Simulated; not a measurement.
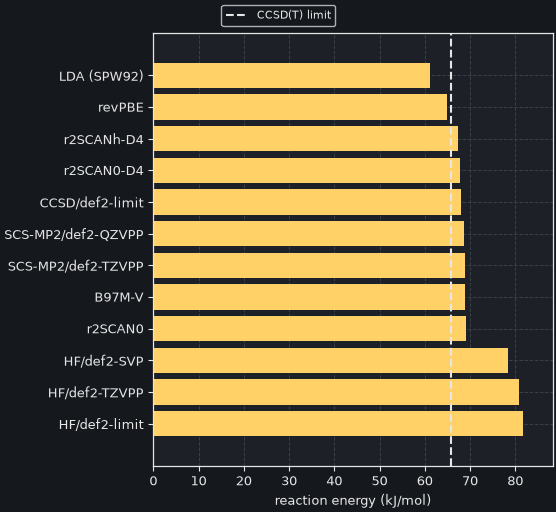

Electronic reaction energy of CH₈GeOSi (C[SiH2][O][GeH3]) + CH₆BN (CBN) → C₂H₁₀BNSi (CBN[SiH2]C) + GeH₄O ([OH][GeH3]) (SMILES in brackets) at several levels (functionals in def2-TZVPP unless a basis is named), isolated molecules at PBE0-D4 triple-zeta geometries, minima by their frequencies, no zero-point or thermal terms. The line is frozen-core CCSD(T) at the basis limit (MP2 extrapolated from triple and quadruple zeta, plus CCSD(T) less MP2 in a smaller set). No dispersion term is added to revPBE and r2SCAN0. The distance of SCS-MP2/def2-QZVPP, SCS-MP2/def2-TZVPP and HF/def2-SVP to the limit includes basis error.

Which level comes closest to the line (CCSD(T) limit), and which misses most?

Closest revPBE (64.9 kJ/mol), against 65.9 kJ/mol; farthest HF/def2-limit (81.7 kJ/mol).

Give the values.

```tsv
level	kJ/mol	less CCSD(T) limit
LDA (SPW92)	61.2	−4.7
revPBE	64.9	−1.0
r2SCANh-D4	67.4	1.6
r2SCAN0-D4	67.8	2.0
CCSD/def2-limit	68.0	2.1
SCS-MP2/def2-QZVPP	68.7	2.8
SCS-MP2/def2-TZVPP	68.9	3.0
B97M-V	69.0	3.1
r2SCAN0	69.0	3.2
HF/def2-SVP	78.4	12.5
HF/def2-TZVPP	80.7	14.9
HF/def2-limit	81.7	15.8
CCSD(T) limit	65.9	0.0
```

Caveats: no scalar relativity up to krypton; outer-core shells are correlated without core-valence functions, which makes the correlated values less sure; one conformer of each flexible molecule.
